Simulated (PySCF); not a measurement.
Run report: C$_{3}$H$_{6}$N$_{2}$O$_{2}$Si, NMR shielding calculation

The run: NMR shielding calculation of C$_{3}$H$_{6}$N$_{2}$O$_{2}$Si, SMILES COc1nnc([SiH3])o1. Method and program: GIAO PBE0/Sadlej pVTZ NMR shielding, non-relativistic, gas phase (PySCF 2.14.0).

The run did not end well. The geometry comes from this level: GFN2-xTB.

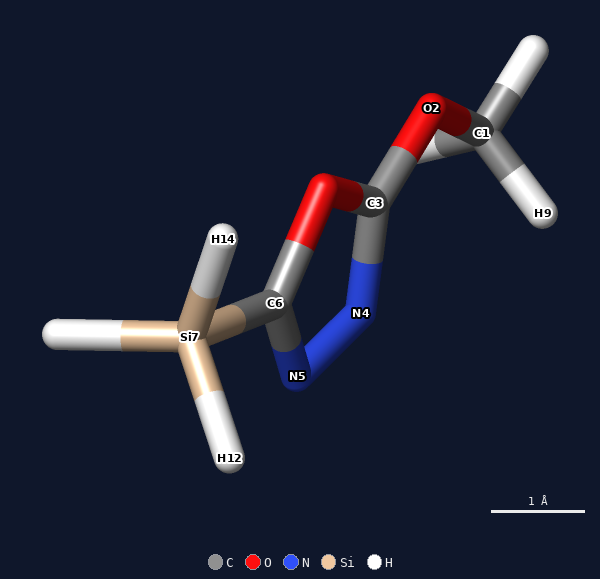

*The input geometry (stick view, seen at a tilt; atoms are numbered from 1 in the order of the input).*

The input:
```
{"job": {"kind": "nmr", "xc": "PBE0", "basis": "Sadlej pVTZ", "pop": true, "scf": {"max_cycle": 3, "damp": 0.9}}, "charge": 0, "multiplicity": 1}
C      3.015649     0.444093     0.535041
O      1.751723     0.774978     1.094115
C      0.730179     0.205902     0.486998
N      0.743378    -0.608932    -0.518399
N     -0.551604    -0.919373    -0.759557
C     -1.281034    -0.288250     0.093650
Si    -3.151312    -0.298644     0.260597
O     -0.507236     0.464467     0.937083
H      3.145459    -0.638974     0.499128
H      3.755478     0.900451     1.188186
H      3.099328     0.843158    -0.477711
H     -3.598392    -1.679328     0.108017
H     -3.703389     0.568669    -0.780125
H     -3.448906     0.231310     1.590838
```

The first line tells a small driver script what to run in PySCF; the rest is the geometry in Å.

Machine: 1 CPU thread, shared host.

Command:
```bash
OMP_NUM_THREADS=1 python <driver script> task.json out
```

What the program printed:
```
damping 0.90 in the first 6 cycles
final grid: 122184 points
cycle   1  E = -666.7940139323  dE =  1.534e+00  |g| = 6.679e-01  |ddm| = 1.669e+01
cycle   2  E = -666.8298958563  dE = -3.588e-02  |g| = 5.128e-01  |ddm| = 3.048e-01
cycle   3  E = -666.8502951069  dE = -2.040e-02  |g| = 3.974e-01  |ddm| = 2.354e-01
SCF not converged, last energy = -666.8502951069
```

Outcome:

| quantity | value |
| --- | --- |
| outcome | not converged |
| total energy | −666.850295 hartree |
| HOMO | −7.27 eV |
| LUMO | −1.61 eV |
| dipole moment | 2.43 D |
| wall time | 8.3 s |
| peak memory | 0.84 GiB |

Diagnosis:

Some settings of this run were drawn to be unusual or wrong. The run did not converge. At least one of its steps failed, so the values that rest on that step are not results.

Hardware used: one thread of Arm Neoverse V2. The machine was shared with other jobs.
